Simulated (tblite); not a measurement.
C3HF6O (charge −1): frequency calculation

C3HF6O, charge −1, SMILES [O-]C(C(F)(F)F)C(F)(F)F, computed with GFN2-xTB harmonic vibrations, gas phase (tblite 0.8.0).

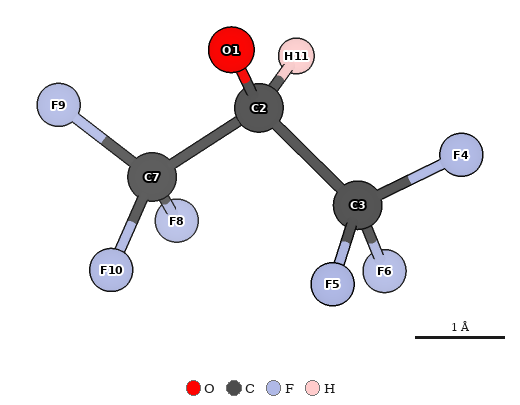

The structure (ball-and-stick view, seen at a tilt; atoms are numbered from 1 in the order of the input). Bond lengths as drawn: C–C 1.58 Å, C–F 1.34 to 1.36 Å, C–H 1.14 Å and C–O 1.27 Å.

Input
```
{"job": {"kind": "ir", "xc": "GFN2-xTB", "basis": "xTB"}, "charge": -1, "multiplicity": 1}
O     -0.380301     1.584392     0.448779
C     -0.145970     0.527413    -0.223104
C      1.359691     0.047219    -0.174339
F      2.170847     0.954556    -0.753099
F      1.844670    -0.146495     1.060807
F      1.610678    -1.110282    -0.845961
C     -0.988397    -0.736978     0.225077
F     -0.917724    -1.786023    -0.640397
F     -2.298488    -0.442951     0.293860
F     -0.658327    -1.244973     1.425098
H     -0.349640     0.557358    -1.348015
```

The first line tells a small driver script what to run in tblite; the rest is the geometry in Å.

Machine: 1 CPU thread, shared host.

Launch command:
```bash
OMP_NUM_THREADS=1 python <driver script> task.json out
```

Output
```
mode    cm-1     km/mol
  1       7.1      0.04
  2      63.2      3.69
  3     126.9      0.17
  4     190.4     11.95
  5     193.2     11.45
  6     235.5      3.48
  7     286.2      4.75
  8     310.5      0.11
  9     417.7     15.53
 10     460.0     28.72
 11     463.5     24.37
 12     474.7      3.23
 13     536.7      2.39
 14     610.2     64.96
 15     652.0      7.79
 16     750.3     75.42
 17     756.3     61.48
 18     994.9      2.92
 19    1021.1    280.68
 20    1038.5    382.16
 21    1089.6    353.13
 22    1115.5    140.50
 23    1148.9     73.65
 24    1224.8     22.56
 25    1317.8     21.23
 26    1337.1    559.35
 27    2368.3    369.63
ZPE 114.788  H(298)-E 142.672  G(298)-E 21.432 kJ/mol  S 406.64 J/(mol K)
```

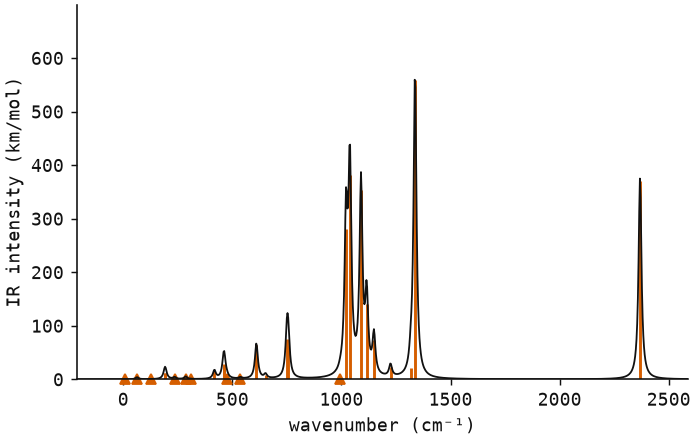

Harmonic infrared spectrum, unscaled: sticks (degenerate modes added up, dark ones marked on the axis) with a Lorentzian envelope of 16 cm⁻¹ full width, scaled to the tallest stick. 27 modes from 7 to 2368 cm⁻¹, none imaginary. The strongest line is at 1337 cm⁻¹ (559 km/mol).

Summary

```json
{"quantity": "outcome", "value": "converged"}
{"quantity": "total energy", "value": "−1078.6083 eV"}
{"quantity": "zero-point energy", "value": "27.4350 kcal/mol"}
{"quantity": "peak memory", "value": "0.58 GiB"}
```

Run time: the GFN2-xTB harmonic vibrations run behind this (11 atoms in its input) took 0.3 s of wall time on one thread of Arm Neoverse V2. The machine was shared, so the time is rough.
